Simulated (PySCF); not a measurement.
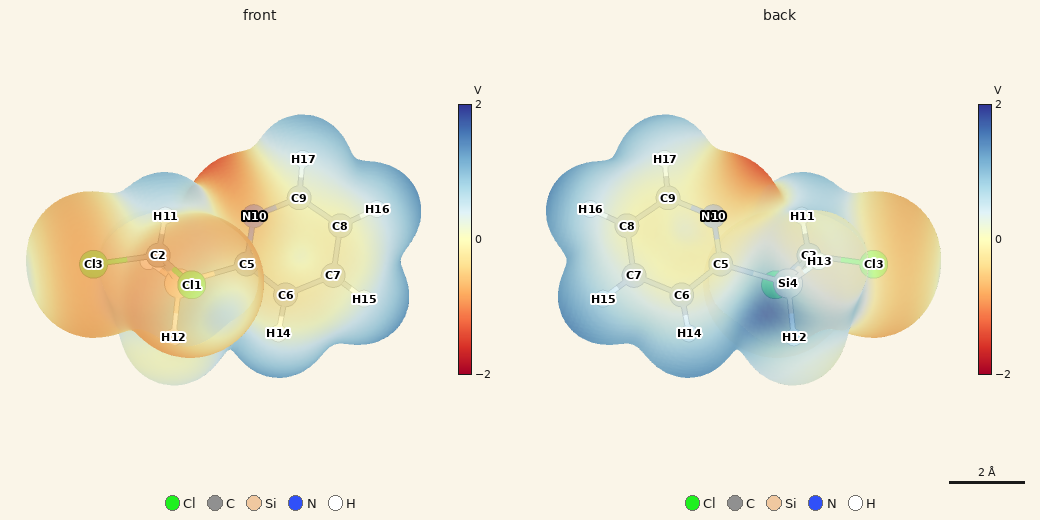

C6H7Cl2NSi. The molecular electrostatic potential painted on the density surface at 0.002 e/bohr³, seen from the front and from behind; red is negative and blue positive.

Geometry: GFN2-xTB.

The calculation used PBE0/pcSseg-1, SCF density, gas phase, non-relativistic (PySCF 2.14.0).

Input file:

```
{"job": {"kind": "nmr", "xc": "PBE0", "basis": "pcSseg-1"}, "charge": 0, "multiplicity": 1}
Cl     2.023734     2.284810    -0.913896
C      2.589266     0.958728     0.125249
Cl     4.355928     0.844020     0.038329
Si     1.773924    -0.677876    -0.470873
C     -0.065903    -0.419981    -0.124793
C     -1.099600    -0.717811    -1.005462
C     -2.407665    -0.484019    -0.613395
C     -2.641510     0.040797     0.647170
C     -1.545988     0.309591     1.456328
N     -0.300700     0.084750     1.085878
H      2.338026     1.235649     1.147142
H      2.057613    -0.823091    -1.897059
H      2.334869    -1.761558     0.333792
H     -0.874288    -1.122434    -1.980127
H     -3.229514    -0.705598    -1.279379
H     -3.644085     0.239227     0.993462
H     -1.671104     0.726827     2.447725
```

Run with:

```sh
OMP_NUM_THREADS=1 python probes_run.py task.json out
```

> Describe the electrostatic potential map.

The most negative region (about −1.2 V, or −28 kcal/mol for a unit charge) lies over N10, the most positive (about +1.6 V, or +37 kcal/mol for a unit charge) over Si4. Cl1 shows a σ-hole: about +0.3 V at the tip opposite its bond, against about −0.6 V, or −14 kcal/mol for a unit charge on its flanks. Cl3 shows a σ-hole: about +0.3 V at the tip opposite its bond, against about −0.6 V, or −14 kcal/mol for a unit charge on its flanks. N10 is a likely acceptor of a hydrogen bond.

> What dipole moment does the calculation give?

Its dipole moment is 4.21 D.

Run time: the PBE0/pcSseg-1 NMR shielding run behind this (17 atoms in its input) took 99 s on one thread of Arm Neoverse N1, with a peak memory of 1.1 GiB. The host was shared, so the time is rough.
